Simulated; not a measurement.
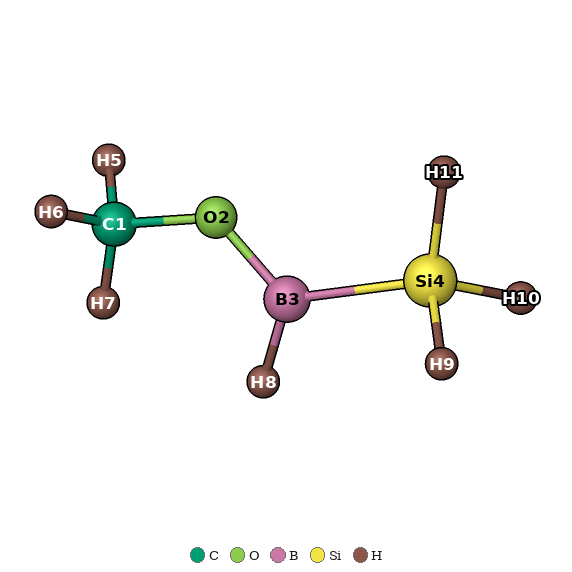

Sticks follow a distance rule. Harmonic vibrations computed with RKS PBE0-D4/def2-TZVP at a stationary point of the same level.

> How many imaginary frequencies does it have?

A minimum: no imaginary frequency, and the lowest mode lies at 66 cm⁻¹.

> List the wavenumbers.

27 modes: 66, 144, 159, 175, 352, 488, 510, 717, 840, 888, 936, 944, 999, 1117, 1184, 1199, 1388, 1485, 1486, 1501, 2199, 2200, 2218, 2523, 3043, 3129, 3136 cm⁻¹.

Time and hardware: the PBE0-D4/def2-TZVP vibrational analysis behind this (11 atoms in its input) took 2 min (wall time) on 2 threads of Intel Xeon Platinum 8488C. The host was shared, and the program was a development build.
